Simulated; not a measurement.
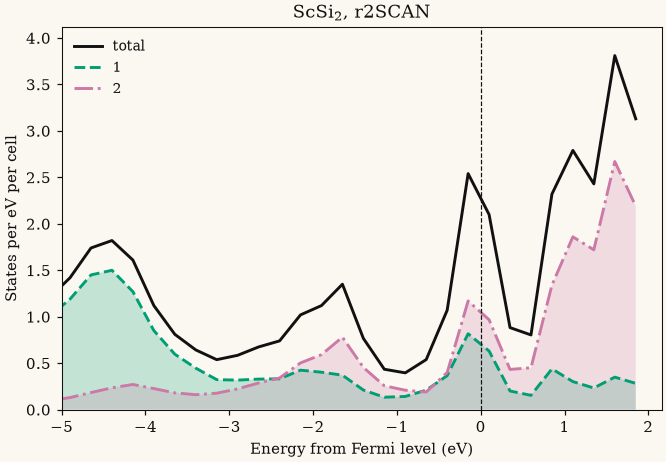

Density of states. Energies are counted from the Fermi level. The partial curves are projected on Löwdin-orthogonalised atomic shells.

The material is ScSi2, space group P1 (No. 1), 3 atoms in the cell, a cell with substituted atoms; a = 3.65 Å, b = 3.65 Å, c = 4.09 Å, α = 89.91°, β = 89.96°, γ = 59.86°.

Computed with an electronic-structure code: DFT with r2SCAN, PAW plane waves, no spin polarisation, 6×6×5 k mesh, 500 eV cutoff, Fermi-Dirac smearing of 0.035 eV.

Q: Assign each number in the legend. The candidates: Sc 3d, Si 3p.

A: 1 is Si 3p; 2 is Sc 3d.

Q: What is the density of states at the Fermi level?

A: It is a metal. The density of states at the Fermi level isn't well fixed here: it changes fast, and within 0.3 eV it runs from 1.1 to 2.5 per eV and cell.

The structure was built from a prototype or by substitution, so it need not be a known phase. The atoms aren't at rest in this cell (largest force 3.3 eV/Å), so the relaxed material can differ. The cell is at 22 GPa in this functional.

Cost: the run behind this (3 atoms in its input) took 55 s of wall time on 2 threads (processor not recorded). The program was a development build.
